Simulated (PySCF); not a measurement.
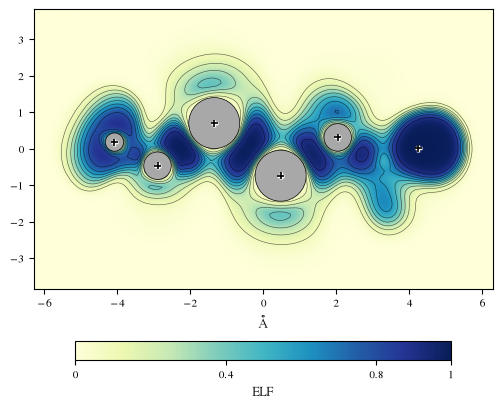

The ELF on a plane through atoms (crosses mark nuclei in the plane; grey discs cover the cores).

Level of theory: PySCF 2.14.0, PBE0/pcSseg-1, SCF density, gas phase, non-relativistic.

Candidates:
A. C5H6OSi (SMILES C#C[SiH2]C(=C)C=O)
B. C3H8B2O2Si (SMILES CB(C#C[SiH3])B(O)O)
C. C4H9F3Si2 (SMILES FC(F)(F)[SiH2][SiH2]C1CC1)

### Which system is this?

Candidate C: C4H9F3Si2 on the plane of atoms C2, Si5 and Si6, which holds C, F, Si and H. C–F (1.35 Å): the ELF peaks at about 0.85 between the atoms: a polar covalent bond. C–Si (1.88 Å): the ELF peaks at about 0.95 between the atoms, as expected for a shared electron pair.

Time and hardware: 3 timed runs behind this (PBE0/pcSseg-1 NMR shielding; inputs of 13 to 18 atoms) needed 73 s to 2.5 min of wall time each, on one thread of Intel Xeon at 2.5 GHz. The hosts were shared, so the times are rough.
